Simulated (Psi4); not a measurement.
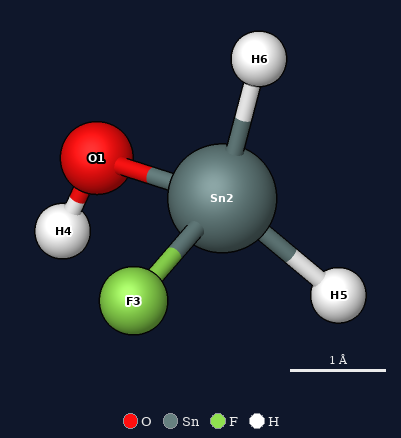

The input geometry (ball-and-stick view, seen at a tilt; atoms are numbered from 1 in the order of the input). Sticks mark near contacts. Bond lengths as drawn: F–Sn 1.92 Å, H–O 0.96 Å, H–Sn 1.69 to 1.70 Å and O–Sn 1.95 Å.

## Single-point calculation, with input and output: SnH$_{3}$OF

SnH$_{3}$OF, SMILES [OH][SnH2][F], computed with MP4/LANL2DZ, RHF, core potentials LANL2DZ (Psi4 1.11).

The geometry comes from this level: PBE0-D4/def2-TZVP.

**What the program printed**
```
Psi4 1.11 release

   => Loading Basis Set <=

    Name: LANL2DZ
    Role: ORBITAL
    Keyword: BASIS

    !!!  WARNING: ECP capability is in beta. Please check occupations closely.  !!!

         ---------------------------------------------------------
                                   SCF
                              RHF Reference
                        1 Threads,   1525 MiB Core
         ---------------------------------------------------------

  ==> Geometry <==

    Molecular point group: c1
    Full point group: C1

    Geometry (in Angstrom), charge = 0, multiplicity = 1:

       Center              X                  Y                   Z               Mass
    ------------   -----------------  -----------------  -----------------  -----------------
         O           -1.668561210645    -0.343830611353    -0.632380464821    15.994914619570
         SN           0.048138789355     0.245069388647     0.076319535179   119.902201630000
         F            1.154938789355    -1.325930611353     0.094719535179    18.998403162730
         H           -1.622761210645    -0.696530611353    -1.524080464821     1.007825032230
         H            0.841938789355     1.306269388647    -0.989480464821     1.007825032230
         H           -0.236661210645     0.685869388647     1.684519535179     1.007825032230

  Running in c1 symmetry.

  Rotational constants: A =      0.35940  B =      0.18687  C =      0.13243 [cm^-1]
  Rotational constants: A =  10774.39361  B =   5602.13538  C =   3970.25676 [MHz]
  Nuclear repulsion =   46.827999668090982

  Charge       = 0
  Multiplicity = 1
  Electrons    = 24
  Nalpha       = 12
  Nbeta        = 12

  ==> Algorithm <==

  SCF Algorithm Type is PK.
  DIIS enabled.
  MOM disabled.
  Fractional occupation disabled.
  Guess Type is SAD.
  Energy threshold   = 1.00e-08
  Density threshold  = 1.00e-08
  Integral threshold = 1.00e-12

  ==> Primary Basis <==

  Basis Set: LANL2DZ
    Blend: LANL2DZ
    Number of shells: 20
    Number of basis functions: 32
    Number of Cartesian functions: 32
    Spherical Harmonics?: false
    Max angular momentum: 1

  Core potential: LANL2DZ
    Number of shells: 4
    Number of ECP primitives: 20
    Number of ECP core electrons: 46
    Max angular momentum: 3

  ==> Integral Setup <==

  Using in-core PK algorithm.
   Calculation information:
      Number of atoms:                   6
      Number of AO shells:              20
      Number of primitives:             48
      Number of atomic orbitals:        32
      Number of basis functions:        32

      Integral cutoff                 1.00e-12
      Number of threads:                 1

  Performing in-core PK
  Using 279312 doubles for integral storage.
  We computed 21021 shell quartets total.
  Whereas there are 22155 unique shell quartets.

  ==> DiskJK: Disk-Based J/K Matrices <==

    J tasked:                  Yes
    K tasked:                  Yes
    wK tasked:                  No
    Memory [MiB]:             1144
    Schwarz Cutoff:          1E-12

  Minimum eigenvalue in the overlap matrix is 6.0063914614E-02.
  Reciprocal condition number of the overlap matrix is 1.7277784001E-02.
    Using symmetric orthogonalization.

  ==> Pre-Iterations <==

  SCF Guess: Superposition of Atomic Densities via on-the-fly atomic UHF (no occupation information).

   -------------------------
    Irrep   Nso     Nmo
   -------------------------
     A         32      32
   -------------------------
    Total      32      32
   -------------------------

  ==> Iterations <==

                        Total Energy        Delta E     RMS |[F,P]|

   @RHF iter SAD:  -177.88459612099581   -1.77885e+02   0.00000e+00
   @RHF iter   1:  -179.17123439718989   -1.28664e+00   1.84069e-02 ADIIS/DIIS
   @RHF iter   2:  -179.25964700833327   -8.84126e-02   1.38579e-02 ADIIS/DIIS
   @RHF iter   3:  -179.33272870696709   -7.30817e-02   9.43080e-04 ADIIS/DIIS
   @RHF iter   4:  -179.33351525778886   -7.86551e-04   3.46945e-04 ADIIS/DIIS
   @RHF iter   5:  -179.33358235864949   -6.71009e-05   1.00780e-04 ADIIS/DIIS
   @RHF iter   6:  -179.33359752270255   -1.51641e-05   2.30818e-05 DIIS
   @RHF iter   7:  -179.33359856897519   -1.04627e-06   3.35299e-06 DIIS
   @RHF iter   8:  -179.33359858813461   -1.91594e-08   8.28426e-07 DIIS
   @RHF iter   9:  -179.33359858936865   -1.23404e-09   1.92869e-07 DIIS
   @RHF iter  10:  -179.33359858943493   -6.62794e-11   3.27582e-08 DIIS
   @RHF iter  11:  -179.33359858943706   -2.13163e-12   4.87664e-09 DIIS
  Energy and wave function converged.

  ==> Post-Iterations <==

    Orbital Energies [Eh]
    ---------------------

    Doubly Occupied:

       1A    -26.233752     2A    -20.553886     3A     -1.511215
       4A     -1.320765     5A     -0.727899     6A     -0.646293
       7A     -0.605927     8A     -0.602093     9A     -0.570384
      10A     -0.514230    11A     -0.507702    12A     -0.480424

    Virtual:

      13A      0.093359    14A      0.101906    15A      0.135545
      16A      0.197707    17A      0.282380    18A      0.324077
      19A      0.367938    20A      0.417057    21A      0.895963
      22A      0.934196    23A      1.021380    24A      1.150497
      25A      1.160615    26A      1.200471    27A      1.222476
      28A      1.248840    29A      1.305852    30A      1.690032
      31A      1.980882    32A     12.160033

    Final Occupation by Irrep:
              A
    DOCC [    12 ]
    NA   [    12 ]
    NB   [    12 ]

  @RHF Final Energy:  -179.33359858943706

   => Energetics <=

    Nuclear Repulsion Energy =             46.8279996680909818
    One-Electron Energy =                -343.7740554451816024
    Two-Electron Energy =                 117.6124571876535754
    Total Energy =                       -179.3335985894370594

Computation Completed

Properties will be evaluated at   0.000000,   0.000000,   0.000000 [a0]

Properties computed using the SCF density matrix

 Multipole Moments:

 ------------------------------------------------------------------------------------
     Multipole            Electronic (a.u.)      Nuclear  (a.u.)        Total (a.u.)
 ------------------------------------------------------------------------------------

 L = 1.  Multiply by 2.5417464519 to convert [e a0] to [Debye]
 Dipole X            :          7.3100942           -7.1412166            0.1688776
 Dipole Y            :         24.7284574          -23.4479763            1.2804811
 Dipole Z            :          8.5771575           -8.9390304           -0.3618728
 Magnitude           :                                                    1.3413067

 ------------------------------------------------------------------------------------

	total time  =          1 seconds =       0.02 minutes
 MINTS: Wrapper to libmints.

   Calculation information:
      Number of threads:                 1
      Number of atoms:                   6
      Number of AO shells:              20
      Number of SO shells:              20
      Number of primitives:             48
      Number of atomic orbitals:        32
      Number of basis functions:        32

      Number of irreps:                  1
      Integral cutoff                 1.00e-12
      Number of functions per irrep: [  32 ]

 OEINTS: Overlap, kinetic, potential, dipole, and quadrupole integrals
         stored in file 35.

      Computing two-electron integrals...done
      Computed 132788 non-zero two-electron integrals.
        Stored in file 33.

        ==> Transform all two-electron integrals <==

	Presorting SO-basis two-electron integrals.
	Sorting File: SO Ints (nn|nn) nbuckets = 1
	Constructing frozen core operators
	Starting first half-transformation.
	Sorting half-transformed integrals.
	First half integral transformation complete.
	Starting second half-transformation.
	Two-electron integral transformation complete.

	total time  =          1 seconds =       0.02 minutes

        **********************************************************
        *                                                        *
        *                   CCSD Integral Sort                   *
        *                                                        *
        **********************************************************

        CC integral sort will use                      2.20 mb

        Number of (ab|cd) temporary files:                2
        Number of (ab|ci) temporary files:                3
        Starting temporary file number:                 270

        Initial sort........done.

        Sort (IJ|KL)........done.
        Sort (IJ|KA) 1/2....done.
        Sort (IJ|KA) 2/2....done.
        Sort (IA|JB)........done.
        Sort (IJ|AB)........done.
        Sort (IA|BC) 1/3....done.
        Sort (IA|BC) 2/3....done.
        Sort (IA|BC) 3/3....done.
        Sort (AB|CD) 1/2....done.
        Sort (AB|CD) 2/2....done.

	total time  =          0 seconds =       0.00 minutes

        *****************************************************
        *                                                   *
        *                        MP4                        *
        *                                                   *
        *****************************************************

  ==> Input parameters <==

        Freeze core orbitals?                  no
        Use frozen natural orbitals?           no
        r_convergence:                  1.000e-07
        e_convergence:                  1.000e-06
        Number of DIIS vectors:                 8
        Number of frozen core orbitals:         0
        Number of active occupied orbitals:    12
        Number of active virtual orbitals:     20
        Number of frozen virtual orbitals:      0

  ==> Memory <==

        available memory =                           1525.88 mb
        minimum memory requirements for QCISD =         1.33 mb
        (T) algorithm:                                  1.21 mb (low-memory)
        memory requirements for QCISD(T) =              1.21 mb

  ==> Define tiling <==

        v(ab,cd) diagrams will be evaluated in   1 blocks.
        v(ab,ci) diagrams will be evaluated in   1 blocks over ov2.
        v(ab,ci) diagrams will be evaluated in   1 blocks over ov.

  Allocate cpu memory (     2.06 mb).....done.
  Initialize cpu memory..................done.

  ==> MP4(SDQ) <==

        1st-order doubles amplitudes...............done.
        MP2 energy.................................done.
        MP3 energy.................................done.
        2nd-order singles and doubles amplitudes...done.
        MP4(SD)....................................done.
        MP4(Q).....................................done.

        OS MP2 correlation energy:            -0.222998275678
        SS MP2 correlation energy:            -0.073036446104
        MP2 correlation energy:               -0.296034721782
      * MP2 total energy:                   -179.629633311219

        OS MP2.5 correlation energy:          -0.226998342871
        SS MP2.5 correlation energy:          -0.065975522218
        MP2.5 correlation energy:             -0.292973865088
      * MP2.5 total energy:                 -179.626572454525

        OS MP3 correlation energy:            -0.230998410063
        SS MP3 correlation energy:            -0.058914598331
        MP3 correlation energy:               -0.289913008394
      * MP3 total energy:                   -179.623511597831

        OS MP4(SDQ) correlation energy:       -0.246032376201
        SS MP4(SDQ) correlation energy:       -0.059814953371
        MP4(SDQ) correlation energy:          -0.306592840289
      * MP4(SDQ) total energy:              -179.640191429726

	total time  =          0 seconds =       0.00 minutes

        ==> Resort (ov|vv) integrals for low-memory (T) computation <==

        *******************************************************
        *                                                     *
        *                       MP4(T)                        *
        *                                                     *
        *******************************************************

        Using low-memory algorithm.

        num_threads:                      1
        available memory:        1525.88 mb
        memory requirements:        1.21 mb

        Number of abc combinations: 1540

        Computing (T) correction...

        % complete  total time
              10.0         0 s
              20.0         0 s
              30.0         0 s
              40.0         0 s
              50.0         0 s
              60.0         0 s
              70.0         0 s
              80.0         0 s
              90.0         0 s

        MP4(T) correlation energy:              -0.006497276785

        MP4(SDTQ) correlation energy:           -0.313090117075
      * MP4(SDTQ) total energy:               -179.646688706512

	total time  =          0 seconds =       0.00 minutes

    Psi4 run time: 0:00:02.81
```

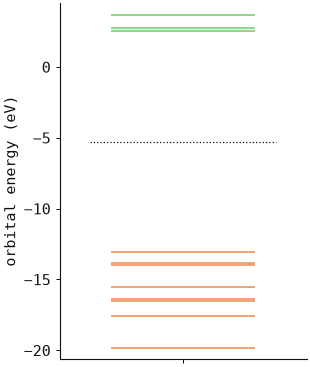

Orbital energies near the frontier (SCF reference); the dotted line parts filled from empty levels, and levels within 0.02 eV of each other stand side by side. Highest filled −13.07 eV, lowest empty 2.54 eV, 15.61 eV apart.

This output came from the following input.

**Input (calc.in)**
```
memory 1.6 GB

molecule mol {
  0 1
  O     -1.414400    -0.333000    -0.425000
  Sn     0.302300     0.255900     0.283700
  F      1.409100    -1.315100     0.302100
  H     -1.368600    -0.685700    -1.316700
  H      1.096100     1.317100    -0.782100
  H      0.017500     0.696700     1.891900
}

set basis LANL2DZ
set scf_type pk
set num_frozen_docc 0

energy("mp4")
```

Run as:
```bash
psi4 calc.in calc.out -n 1
```

**Results in brief**

- outcome: converged
- total energy: −179.646689 hartree
- SCF energy: −179.333599 hartree
- MP2 energy: −179.629633 hartree
- correlation energy: −0.313090 hartree
- basis functions: 32
- HOMO of the SCF reference: −13.07 eV
- LUMO of the SCF reference: 2.54 eV
- hardware: 1 thread of Intel Xeon @ 2.50GHz (Skylake/Cascade Lake), 16 GiB of memory available, shared host
- wall time: 5.1 s
- peak memory: 0.19 GiB
